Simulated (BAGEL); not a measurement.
# CH8Si2 (SMILES [SiH3]C[SiH3]) at RI-MP2/def2-SVP (density fitting with cc-pvqz-jkfit)

Aim: the energy change on altering one bond length of CH8Si2 at RI-MP2/def2-SVP (density fitting with cc-pvqz-jkfit), from 2 runs. 

Program for the calculation: BAGEL 1.2.2.

1 further run of the same task is left out (set aside as unsound or not needed).

### 1 Starting point

CH8Si2 has 11 atoms, charge 0, and is taken as a singlet. As SMILES, `[SiH3]C[SiH3]`. The shape is that of a PBE0-D4/def2-TZVP optimisation.

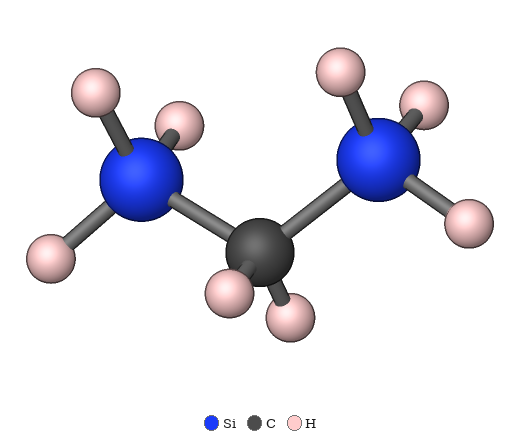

Viewed from a chosen angle; silicon blue, carbon dark grey, hydrogen pink.

### 2 A single-point energy at RI-MP2/def2-SVP (density fitting with cc-pvqz-jkfit)

mp2.json reads:

```json
{ "bagel": [

{
  "title": "molecule",
  "basis": "svp",
  "df_basis": "cc-pvqz-jkfit",
  "angstrom": true,
  "geometry": [
    { "atom": "Si", "xyz": [      -1.158980,       1.034720,      -0.344660 ] },
    { "atom": "C", "xyz": [      -0.286340,      -0.621440,      -0.365590 ] },
    { "atom": "Si", "xyz": [       1.335180,      -0.652340,       0.569590 ] },
    { "atom": "H", "xyz": [      -2.435800,       0.976800,      -1.106490 ] },
    { "atom": "H", "xyz": [      -0.293510,       2.078920,      -0.955560 ] },
    { "atom": "H", "xyz": [      -1.463790,       1.436810,       1.054620 ] },
    { "atom": "H", "xyz": [      -0.954100,      -1.377620,       0.060730 ] },
    { "atom": "H", "xyz": [      -0.099440,      -0.908830,      -1.405770 ] },
    { "atom": "H", "xyz": [       1.110650,      -0.304370,       1.998260 ] },
    { "atom": "H", "xyz": [       2.282060,       0.336720,      -0.011600 ] },
    { "atom": "H", "xyz": [       1.964060,      -1.999380,       0.506460 ] }
  ]
},

{ "title": "hf" },

{ "title": "mp2", "ncore": 11 }

]}
```

On the command line:

```bash
$ BAGEL_NUM_THREADS=1 BAGEL mp2.json > mp2.out
```

What it wrote:

```text
* using 1 threads per process

  ===============================================================
  ===============================================================

  *** Geometry ***

  { "atom" : "Si", "xyz" : [     -2.190155,      1.955337,     -0.651313 ] },
  { "atom" : "C", "xyz" : [     -0.541104,     -1.174351,     -0.690865 ] },
  { "atom" : "Si", "xyz" : [      2.523125,     -1.232744,      1.076369 ] },
  { "atom" : "H", "xyz" : [     -4.602995,      1.845884,     -2.090963 ] },
  { "atom" : "H", "xyz" : [     -0.554654,      3.928589,     -1.805747 ] },
  { "atom" : "H", "xyz" : [     -2.766162,      2.715177,      1.992943 ] },
  { "atom" : "H", "xyz" : [     -1.802988,     -2.603325,      0.114763 ] },
  { "atom" : "H", "xyz" : [     -0.187914,     -1.717440,     -2.656520 ] },
  { "atom" : "H", "xyz" : [      2.098824,     -0.575176,      3.776164 ] },
  { "atom" : "H", "xyz" : [      4.312468,      0.636309,     -0.021921 ] },
  { "atom" : "H", "xyz" : [      3.711535,     -3.778281,      0.957071 ] },

  Number of auxiliary basis functions:      810

  Since a DF basis is specified, we compute 2- and 3-index integrals:
    o Being stored without compression. Storage requirement is 0.052 GB

  Number of basis functions:       90
  Number of electrons      :       42

    * METHOD: MOLECULE                             1.10

  *** RHF ***

  === Nuclear Repulsion ===
   151.5299506615

      * DIIS with orbital gradients will be used.

  === RHF iteration (svp) ===
      0       -620.08274625          0.01122805           0.17
      1       -620.16406500          0.00499902           0.12
      2       -620.17775724          0.00129460           0.16
      3       -620.17911051          0.00012544           0.22
      4       -620.17912594          0.00003225           0.16
      5       -620.17912720          0.00000594           0.14
      6       -620.17912725          0.00000138           0.14
      7       -620.17912726          0.00000023           0.15
      8       -620.17912726          0.00000006           0.14
      9       -620.17912726          0.00000002           0.15
     10       -620.17912726          0.00000000           0.15
    * SCF iteration converged.

    * Permanent dipole moment:
           (    0.123151,     0.267302,     0.157214) a.u.

    * METHOD: HF                                   2.08

  *** RHF ***

  === Nuclear Repulsion ===
   151.5299506615

      * DIIS with orbital gradients will be used.

  === RHF iteration (svp) ===
      0       -620.17912726          0.00000000           0.18
    * SCF iteration converged.

    * Permanent dipole moment:
           (    0.123151,     0.267302,     0.157214) a.u.

  === DF-MP2 calculation ===

    * freezing 11 orbitals
    * 3-index integral transformation done
    * assembly done

      MP2 correlation energy:   -0.3557113409      0.09

      MP2 total energy:       -620.5348385974

    * METHOD: MP2                                  0.43

  ===============================================================
```

It took 5.7 s on 1 thread of Intel Xeon 6975P-C (Granite Rapids), shared host; peak memory 0.18 GiB.

### 3 The distorted shape at the same level

job.json reads:

```json
{ "bagel": [

{
  "title": "molecule",
  "basis": "svp",
  "df_basis": "cc-pvqz-jkfit",
  "angstrom": "true",
  "geometry": [
    { "atom": "Si", "xyz": [   -0.793215,    0.552222,   -2.023762 ] },
    { "atom": "C", "xyz": [    0.079425,   -1.103938,   -2.044692 ] },
    { "atom": "Si", "xyz": [    1.700945,   -1.134838,   -1.109512 ] },
    { "atom": "H", "xyz": [   -2.070035,    0.494302,   -2.785592 ] },
    { "atom": "H", "xyz": [    0.072255,    1.596422,   -2.634662 ] },
    { "atom": "H", "xyz": [   -1.463790,    1.436810,    1.054620 ] },
    { "atom": "H", "xyz": [   -0.588335,   -1.860118,   -1.618372 ] },
    { "atom": "H", "xyz": [    0.266325,   -1.391328,   -3.084872 ] },
    { "atom": "H", "xyz": [    1.476415,   -0.786868,    0.319158 ] },
    { "atom": "H", "xyz": [    2.647825,   -0.145778,   -1.690702 ] },
    { "atom": "H", "xyz": [    2.329825,   -2.481878,   -1.172642 ] }
  ]
},
{
  "title": "hf",
  "charge": 0
},
{
  "title": "mp2",
  "charge": 0,
  "ncore": 11
}

]}
```

On the command line:

```bash
$ BAGEL_NUM_THREADS=1 BAGEL job.json > job.out
```

What it wrote:

```text
* using 1 threads per process

  ===============================================================
  ===============================================================

  *** Geometry ***

  { "atom" : "Si", "xyz" : [     -1.498959,      1.043548,     -3.824356 ] },
  { "atom" : "C", "xyz" : [      0.150091,     -2.086140,     -3.863908 ] },
  { "atom" : "Si", "xyz" : [      3.214320,     -2.144533,     -2.096674 ] },
  { "atom" : "H", "xyz" : [     -3.911799,      0.934095,     -5.264006 ] },
  { "atom" : "H", "xyz" : [      0.136542,      3.016800,     -4.978790 ] },
  { "atom" : "H", "xyz" : [     -2.766162,      2.715177,      1.992943 ] },
  { "atom" : "H", "xyz" : [     -1.111792,     -3.515114,     -3.058280 ] },
  { "atom" : "H", "xyz" : [      0.503281,     -2.629229,     -5.829563 ] },
  { "atom" : "H", "xyz" : [      2.790020,     -1.486965,      0.603121 ] },
  { "atom" : "H", "xyz" : [      5.003664,     -0.275480,     -3.194964 ] },
  { "atom" : "H", "xyz" : [      4.402731,     -4.690070,     -2.215972 ] },

  Number of auxiliary basis functions:      810

  Since a DF basis is specified, we compute 2- and 3-index integrals:
    o Being stored without compression. Storage requirement is 0.052 GB

  Number of basis functions:       90
  Number of electrons      :       42

    * METHOD: MOLECULE                             0.93

  *** RHF ***

  === Nuclear Repulsion ===
   147.5669417800

      * DIIS with orbital gradients will be used.

  === RHF iteration (svp) ===
      0       -619.86075562          0.01139096           0.12
      1       -619.96470759          0.00503475           0.12
      2       -619.98268624          0.00121839           0.12
      3       -619.98408305          0.00014995           0.12
      4       -619.98410697          0.00004659           0.12
      5       -619.98410991          0.00001435           0.12
      6       -619.98411020          0.00000568           0.15
      7       -619.98411024          0.00000151           0.18
      8       -619.98411025          0.00000040           0.17
      9       -619.98411025          0.00000012           0.17
     10       -619.98411025          0.00000004           0.12
     11       -619.98411025          0.00000001           0.12
     12       -619.98411025          0.00000000           0.16
    * SCF iteration converged.

    * Permanent dipole moment:
           (   -0.316823,     0.804730,     1.560299) a.u.

    * METHOD: HF                                   2.11

  *** RHF ***

  === Nuclear Repulsion ===
   147.5669417800

      * DIIS with orbital gradients will be used.

  === RHF iteration (svp) ===
      0       -619.98411025          0.00000000           0.16
    * SCF iteration converged.

    * Permanent dipole moment:
           (   -0.316823,     0.804729,     1.560298) a.u.

  === DF-MP2 calculation ===

    * freezing 11 orbitals
    * 3-index integral transformation done
    * assembly done

      MP2 correlation energy:   -0.3762882281      0.08

      MP2 total energy:       -620.3603984757

    * METHOD: MP2                                  0.41

  ===============================================================
```

Run time: 5.7 s. Hardware: 1 thread of Intel Xeon 6975P-C (Granite Rapids), shared host; peak memory 0.18 GiB.

### 4 Summary of results

Level: RI-MP2/def2-SVP (density fitting with cc-pvqz-jkfit), 11 core orbitals frozen.

```
                                                          quantity          value
                                         first shape: total energy  -620.53484 Eh
         first shape: correlation energy (11 core orbitals frozen)     -355.7 mEh
                                     distorted shape: total energy  -620.36040 Eh
     distorted shape: correlation energy (11 core orbitals frozen)     -376.3 mEh
energy change with the Si1–H6 bond stretched from 1.487 to 3.272 Å       4.747 eV
```

What this shows: One bond (distorted shape) is far stretched, which a spin-restricted single reference describes badly; perturbation theory on it can break down and give far too much correlation. With the Si1–H6 bond stretched from 1.487 to 3.272 Å the energy rises by 4.75 eV (458 kJ/mol). The first shape isn't relaxed at this level, so the change isn't measured from a minimum. A restricted reference can't describe the breaking bond well at this length.
